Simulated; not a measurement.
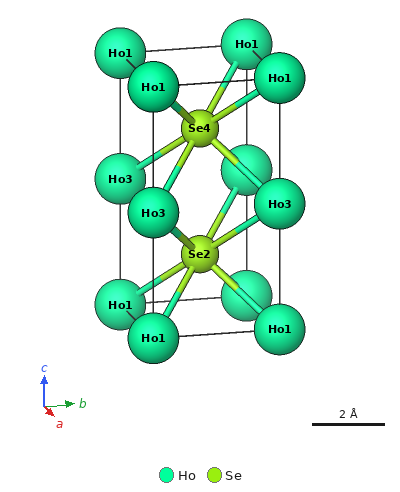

Fig. 1: The structure (ball-and-stick view of the cell of the calculation, seen slightly off an axis; atoms are numbered from 1 in the order of the input). An atom can appear more than once, as a periodic image. Near neighbours in the periodic cell (some may lie outside the picture): Ho has 8 Se at 3.14 Å; Se has 8 Ho at 3.14 Å.

# Single-point calculation, with input and output: HoSe (part 1 of 2)

- system: HoSe (Pm-3m, 4 atoms in the cell)
- method: DFT PBE, scalar-relativistic, plane waves, PAW

The structure was built on a prototype by a generator; it need not be a known phase. The run did not end well. It belongs to a series of runs on one base structure; here: antiferromagnetic, doubled cell, propagation vector (0, 0, 1/2). Figures and captions count atoms from 1; the log counts them from 0 in places.

## Input
```yaml
crystal:
  lattice:
    - [3.6290430865, 0.0, 0.0]
    - [0.0, 3.6290430865, 0.0]
    - [0.0, 0.0, 7.258086173]
  atoms:
    - { symbol: Ho, position: [0.0, 0.0, 0.0], spin: 4.0 }
    - { symbol: Se, position: [0.5, 0.5, 0.25] }
    - { symbol: Ho, position: [0.0, 0.0, 0.5], spin: -4.0 }
    - { symbol: Se, position: [0.5, 0.5, 0.75] }
basis:
  ecutwfc: 420
  ecutrho_ratio: 4
kpoints:
  mp_grid: { grid: [10, 10, 5] }
hamiltonian:
  xc: pbe
scf:
  occupations: { method: gaussian, width: 0.05 }
output:
  forces: true
  stress: true
  eigenvalues: true
  populations: true
  write_density: true
  write_potential: true
  elf: true
  volumetric_format: npy
magnetization:
  spin_polarized: true
```

Hardware: 2 threads of Arm Neoverse V2, 24 GiB of memory available, shared host.

Launched with:
```bash
dft run input.yaml --threads 2 --pin off --max-ram 2662MiB --backend cpu --events-out ev --progress --plain --runs-dir out
```

## What the program printed
```
Ho: projections on atomic orbitals take those of the free atom [Kr 4d10] 4f11 5s2 5p6 5d0 6s2, of charge +0.00 (hamiltonian.pseudopotentials.projection_atoms); the dataset's partial waves leave at most 4.5e-4 of an orbital's norm unspanned inside its sphere
Engine: dft, aarch64-unknown-linux-gnu
Pseudopotentials: kind: paw
Pseudopotential: Ho, paw, valence charge 21, recommended cutoff 420 eV (normal), Ho.paw
Pseudopotential: Se, paw, valence charge 16, recommended cutoff 420 eV (normal), Se.paw
Functional definition: PBE
  parameter kappa = 0.804
  parameter beta = 0.06672455060314922
  exchange = pbe_x(kappa = kappa, mu = beta*pi^2/3)
  correlation = pbe_c(beta = beta)
Crystal: 4 atoms, lattice volume = 95.589 Å³
Basis set: ecut = 420 eV, 1841 PW (Γ), exchange–correlation on 50×50×100 points (8 copies of the dense FFT grid, shifted against one another)
Bands: 50, of which v1, the nominal top of the filled ones, is band 37 counted from 1 (36 counted from 0)
Symmetry: 16 space group operations
Space group: P4/mmm (ITA 123), of the structure as read, at distance tolerance 4.6e-5 Å
Magnetic group: BNS 123.348 (UNI 1008), of the structure as read, at distance tolerance 4.6e-5 Å
k-points: 63 of 500
Non-local potential: Ho, projectors of the file, l = 0: 3, l = 1: 2, l = 2: 2, l = 3: 3
Non-local potential: Se, projectors of the file, l = 0: 2, l = 1: 2, l = 2: 3, l = 3: 1
PAW form: soft (Blöchl's): semilocal exchange-correlation on the pseudo side does not see the compensation charge
PAW one-centre angular grid: Ho, 590 points (default); XC on 64 Gauss nodes
PAW one-centre angular grid: Se, 590 points (default); XC on 64 Gauss nodes
Initial density: superposition of atomic densities (chi_scale 0.1, normalization cell, long waves kept (reshape's long-wave potential 0.00 eV rms))
Starting moments: Σ|m| = 8 μB on 2 of 4 sites
Starting magnetic order: antiferromagnet; a translation exchanges its spin sublattices: spin-degenerate at every k-point
Initial wavefunctions: pseudopotential atomic-orbital guess
Functional: x = pbe(κ = 0.804, μ = 0.2195149727645171), c = pbe(β = 0.06672455060314922)
SCF iter   1: F=—  HF=-33604.101088 eV  |F-HF|=—  |Δ(HF+E_count)|=         —  Δρ=5.54e-2 (↑5.54e-2 ↓5.54e-2)  dr2=2.02e1  dr2_m=9.70e-2  M=0.000 μB ∫|m|=7.151 μB  β_m=0.30  ethr=3.10e-3  ⟨swp⟩=5.3  Hψ=21701  notcnv=0  defer=27
Mixer restart at iter 1: flushing history
preconditioner: auto → Kerker (q_TF=auto, 2.614 Å⁻¹)  [metal: Δε(μ)=0.039 eV  Ē_g=12.148 eV  σ=0.050 eV  W_gap=0.42  n_scr=38 (ndim 8)  ℏωp=26.9 eV  f_vac=0.000  D(μ)=4.10/eV (n_scr^D=38)]
spin=Collinear: Kerker preconditioning applied to the charge; magnetization (m = ρ↑ − ρ↓) channel mixes plain (no charge-response kernel on spin).
SCF iter   2: F=—  HF=-33586.839877 eV  |F-HF|=—  |Δ(HF+E_count)|=    1.73e1  Δρ=3.08e-2 (↑3.08e-2 ↓3.08e-2)  dr2=7.04e0  dr2_m=3.31e-2  M=-0.000 μB ∫|m|=7.084 μB  β_m=0.42  ethr=3.10e-3  ⟨swp⟩=5.1  Hψ=13053  notcnv=0  defer=931
SCF iter   3: F=—  HF=-33583.044463 eV  |F-HF|=—  |Δ(HF+E_count)|=    3.80e0  Δρ=1.91e-2 (↑1.91e-2 ↓1.91e-2)  dr2=2.08e0  dr2_m=2.80e-2  M=-0.000 μB ∫|m|=6.825 μB  β_m=0.44  ethr=3.10e-3  ⟨swp⟩=3.3  Hψ=11737  notcnv=0  defer=688
SCF iter   4: F=—  HF=-33581.494494 eV  |F-HF|=—  |Δ(HF+E_count)|=    1.55e0  Δρ=6.13e-3 (↑6.13e-3 ↓6.13e-3)  dr2=1.03e-1  dr2_m=2.89e-3  M=-0.000 μB ∫|m|=6.707 μB  β_m=0.58  ethr=2.81e-3  ⟨swp⟩=3.8  Hψ=12413  notcnv=0  defer=482
SCF iter   5: F=—  HF=-33581.618786 eV  |F-HF|=—  |Δ(HF+E_count)|=   1.24e-1  Δρ=4.24e-3 (↑4.24e-3 ↓4.23e-3)  dr2=3.27e-2  dr2_m=9.02e-4  M=-0.000 μB ∫|m|=6.681 μB  β_m=0.79  ethr=1.39e-4  ⟨swp⟩=3.4  Hψ=14115  notcnv=0  defer=428
SCF iter   6: F=—  HF=-33581.619560 eV  |F-HF|=—  |Δ(HF+E_count)|=   7.74e-4  Δρ=2.40e-3 (↑2.35e-3 ↓2.40e-3)  dr2=7.36e-3  dr2_m=1.64e-3  M=0.000 μB ∫|m|=6.733 μB  β_m=0.89  ethr=4.42e-5  ⟨swp⟩=2.6  Hψ=12309  notcnv=0  defer=428
SCF iter   7: F=—  HF=-33581.591304 eV  |F-HF|=—  |Δ(HF+E_count)|=         —  Δρ=1.44e-2 (↑1.43e-2 ↓1.44e-2)  dr2=4.46e-2  dr2_m=9.07e-2  M=-0.001 μB ∫|m|=6.781 μB  β_m=0.89  ethr=9.94e-6  ⟨swp⟩=2.0  Hψ=12093  notcnv=0  defer=428
Mixer restart at iter 7: flushing history
SCF iter   8: F=—  HF=-33583.022886 eV  |F-HF|=—  |Δ(HF+E_count)|=         —  Δρ=1.19e-2 (↑8.23e-3 ↓1.19e-2)  dr2=2.45e-1  dr2_m=4.16e-2  M=0.182 μB ∫|m|=6.825 μB  β_m=0.89  ethr=9.94e-6  ⟨swp⟩=3.1  Hψ=17127  notcnv=0  defer=430
Mixer restart at iter 8: flushing history
SCF iter   9: F=—  HF=-33583.150017 eV  |F-HF|=—  |Δ(HF+E_count)|=         —  Δρ=1.17e-2 (↑8.01e-3 ↓1.17e-2)  dr2=2.80e-1  dr2_m=8.38e-3  M=0.076 μB ∫|m|=6.786 μB  β_m=0.89  ethr=9.94e-6  ⟨swp⟩=4.2  Hψ=18085  notcnv=0  defer=433
Mixer restart at iter 9: flushing history
SCF iter  10: F=—  HF=-33583.857747 eV  |F-HF|=—  |Δ(HF+E_count)|=   7.08e-1  Δρ=1.92e-2 (↑1.84e-2 ↓1.92e-2)  dr2=1.06e0  dr2_m=2.82e-3  M=0.156 μB ∫|m|=6.813 μB  β_m=0.60  ethr=9.94e-6  ⟨swp⟩=6.1  Hψ=23390  notcnv=0  defer=637  recentre
SCF iter  11: F=—  HF=-33583.025410 eV  |F-HF|=—  |Δ(HF+E_count)|=   8.32e-1  Δρ=3.65e-3 (↑2.21e-3 ↓3.65e-3)  dr2=2.47e-2  dr2_m=1.92e-3  M=0.082 μB ∫|m|=6.792 μB  β_m=0.80  ethr=9.94e-6  ⟨swp⟩=5.1  Hψ=21653  notcnv=0  defer=686
SCF iter  12: F=—  HF=-33583.042578 eV  |F-HF|=—  |Δ(HF+E_count)|=   1.72e-2  Δρ=2.18e-3 (↑1.92e-3 ↓2.18e-3)  dr2=1.27e-2  dr2_m=1.44e-3  M=0.033 μB ∫|m|=6.784 μB  β_m=0.90  ethr=9.94e-6  ⟨swp⟩=3.0  Hψ=13539  notcnv=0  defer=689
SCF iter  13: F=—  HF=-33583.049701 eV  |F-HF|=—  |Δ(HF+E_count)|=   7.12e-3  Δρ=2.41e-3 (↑1.09e-3 ↓2.41e-3)  dr2=9.64e-3  dr2_m=4.54e-4  M=0.014 μB ∫|m|=6.769 μB  β_m=0.47  ethr=9.94e-6  ⟨swp⟩=3.0  Hψ=13487  notcnv=0  defer=690
SCF iter  14: F=—  HF=-33583.042935 eV  |F-HF|=—  |Δ(HF+E_count)|=   6.77e-3  Δρ=6.63e-4 (↑6.63e-4 ↓5.15e-4)  dr2=9.34e-4  dr2_m=2.76e-5  M=-0.024 μB ∫|m|=6.768 μB  β_m=0.75  ethr=9.94e-6  ⟨swp⟩=3.0  Hψ=13528  notcnv=0  defer=710
SCF iter  15: F=—  HF=-33583.045275 eV  |F-HF|=—  |Δ(HF+E_count)|=   2.34e-3  Δρ=2.58e-4 (↑2.22e-4 ↓2.58e-4)  dr2=7.59e-5  dr2_m=3.95e-5  M=0.011 μB ∫|m|=6.776 μB  β_m=0.87  ethr=1.26e-6  ⟨swp⟩=3.0  Hψ=13392  notcnv=0  defer=703
SCF iter  16: F=—  HF=-33583.045463 eV  |F-HF|=—  |Δ(HF+E_count)|=   1.89e-4  Δρ=8.11e-5 (↑8.11e-5 ↓6.59e-5)  dr2=1.49e-5  dr2_m=3.10e-6  M=0.004 μB ∫|m|=6.774 μB  β_m=0.94  ethr=1.03e-7  ⟨swp⟩=2.8  Hψ=12120  notcnv=0  defer=703
SCF iter  17: F=—  HF=-33583.045476 eV  |F-HF|=—  |Δ(HF+E_count)|=   1.27e-5  Δρ=4.29e-5 (↑4.29e-5 ↓1.92e-5)  dr2=4.91e-6  dr2_m=4.80e-7  M=-0.000 μB ∫|m|=6.772 μB  β_m=0.82  ethr=2.01e-8  ⟨swp⟩=2.4  Hψ=11113  notcnv=0  defer=704
SCF iter  18: F=—  HF=-33583.045477 eV  |F-HF|=—  |Δ(HF+E_count)|=   1.11e-6  Δρ=1.41e-5 (↑1.41e-5 ↓1.18e-5)  dr2=8.22e-7  dr2_m=7.62e-8  M=0.000 μB ∫|m|=6.772 μB  β_m=0.89  ethr=6.63e-9  ⟨swp⟩=2.0  Hψ=11005  notcnv=0  defer=704
SCF iter  19: F=—  HF=-33583.045477 eV  |F-HF|=—  |Δ(HF+E_count)|=   1.71e-7  Δρ=3.56e-6 (↑3.56e-6 ↓2.98e-6)  dr2=1.73e-8  dr2_m=5.36e-9  M=0.000 μB ∫|m|=6.772 μB  β_m=0.93  ethr=1.11e-9  ⟨swp⟩=2.0  Hψ=11032  notcnv=0  defer=704
SCF iter  20: F=—  HF=-33583.045477 eV  |F-HF|=—  |Δ(HF+E_count)|=   2.41e-8  Δρ=1.93e-6 (↑1.93e-6 ↓1.15e-6)  dr2=7.94e-9  dr2_m=7.13e-10  M=-0.000 μB ∫|m|=6.772 μB  β_m=0.96  ethr=2.34e-11  ⟨swp⟩=2.4  Hψ=11382  notcnv=0  defer=704
SCF iter  21: F=—  HF=-33583.045477 eV  |F-HF|=—  |Δ(HF+E_count)|=   2.67e-9  Δρ=8.15e-7 (↑3.81e-7 ↓8.15e-7)  dr2=1.33e-9  dr2_m=1.19e-10  M=0.000 μB ∫|m|=6.772 μB  β_m=0.98  ethr=1.07e-11  ⟨swp⟩=2.0  Hψ=10958  notcnv=0  defer=702
SCF iter  22: F=—  HF=-33583.045477 eV  |F-HF|=—  |Δ(HF+E_count)|=   1.60e-9  Δρ=3.89e-7 (↑2.01e-7 ↓3.89e-7)  dr2=2.25e-10  dr2_m=2.29e-11  M=-0.000 μB ∫|m|=6.772 μB  β_m=0.84  ethr=1.80e-12  ⟨swp⟩=2.9  Hψ=12285  notcnv=0  defer=702
SCF iter  23: F=—  HF=-33583.045477 eV  |F-HF|=—  |Δ(HF+E_count)|=  2.18e-10  Δρ=3.83e-7 (↑3.83e-7 ↓1.37e-7)  dr2=2.01e-10  dr2_m=1.85e-11  M=-0.000 μB ∫|m|=6.772 μB  β_m=0.66  ethr=1.00e-12  ⟨swp⟩=2.1  Hψ=11022  notcnv=0  defer=702
SCF iter  24: F=-33583.045477 eV  HF=-33583.045477 eV  |F-HF|=5.38e-8  |Δ(HF+E_count)|=  5.75e-10  Δρ=4.72e-6 (↑4.72e-6 ↓4.41e-6)  dr2=4.88e-8  dr2_m=9.06e-9  M=0.000 μB ∫|m|=6.772 μB  ethr=1.00e-12  ⟨swp⟩=13.9  Hψ=44675  notcnv=0
SCF 1 converged in 24 iterations: F = -33583.045477 eV  dr2 = 4.88e-8
  greatest PAW one-centre occupation: 1.001 electrons in one spin orbital (limit 2), on the Ho atom at site 0 (counted from 0), in its partial waves of l = 0
Symmetry: 4 space group operations
k-points: 141 of 500
```

Cost: the PBE single point behind this (4 atoms in its input) was stopped at its time limit after 5.1 min of wall time on 2 threads of Arm Neoverse V2. The machine was shared, so the time is rough. The program was a development build.
